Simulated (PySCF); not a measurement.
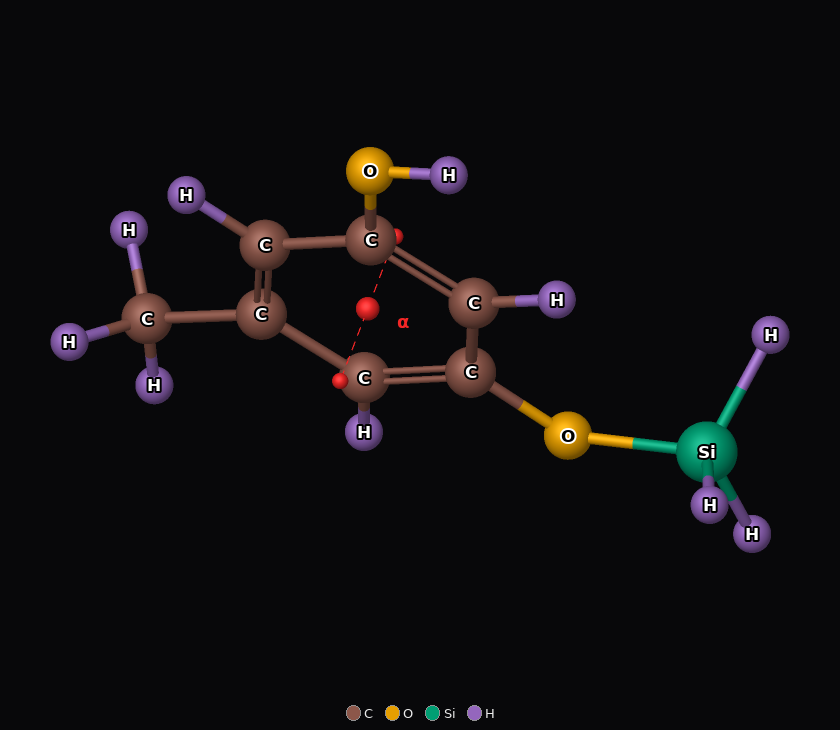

The small points mark where nucleus-independent chemical shifts (NICS) were computed: at the centre of each lettered ring and 1 Å above and below it. Computed geometry: GFN2-xTB optimisation. No frequency run is at hand to confirm it as a minimum. Level of theory: GIAO PBE0/pcSseg-1 NMR shielding, non-relativistic, gas phase (PySCF 2.14.0).

Give NICS(0), NICS(1) and the out-of-plane component NICS(1)zz for each ring (means of the two sides).

| ring | members | NICS(0) | NICS(1) | NICS(1)zz |
| --- | --- | --- | --- | --- |
| α | C6 | −10.0 | −10.3 | −23.5 |

Values in ppm.

> What do the values say about the ring currents?

Ring α: diatropic, as in an aromatic ring. NICS is one index among several.

The geometry is semi-empirical. Around Si such bond lengths and angles can be off by a tenth of an ångström or more and by several degrees, and values that hang on the shape move with them.

Run time: the PBE0/pcSseg-1 NMR shielding run behind this (20 atoms in its input) took 50 s on one thread of Arm Neoverse V1, with a peak memory of 1.1 GiB. The host was shared with other jobs.
